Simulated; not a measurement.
# Ionisation energy of four layers of honeycomb AlN

Four layers of honeycomb AlN between vacuum on both sides (PBE-D3(BJ), 18 × 18 k-points in the plane). The curve is the electrostatic potential energy of an electron, averaged over planes parallel to the surface; zero is the valence edge.

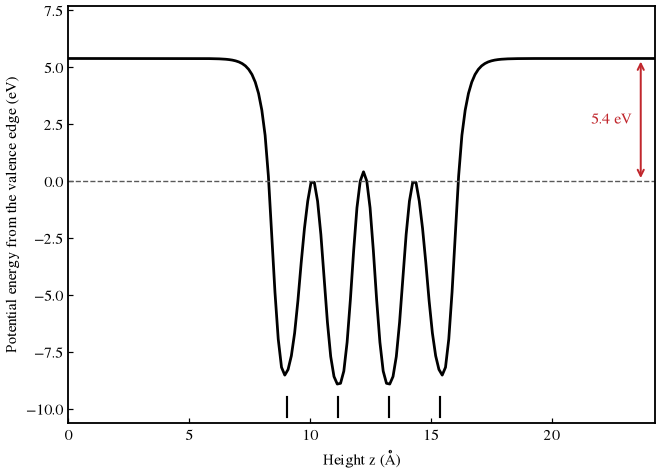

Away from the layers the potential is flat, and its height above the valence edge is the ionisation energy: 5.4 eV on both faces. The ticks at the foot mark the four atomic layers, 6.3 Å from the first to the last. Near the atoms the curve depends on how their cores are smoothed; only its flat parts count here. PBE puts the valence edge too high as a rule, so measured ionisation energies tend to be larger. Whether such a sheet can be made isn't tested here.

Values given without a source come from calculations.

Cost of the run (SCF, bands and DOS, PBE-D3(BJ), AlN, 8 atoms, k-mesh 18×18×1, cutoff 420 eV): 21 s of wall time on 2 threads of Arm Neoverse V2, shared host.
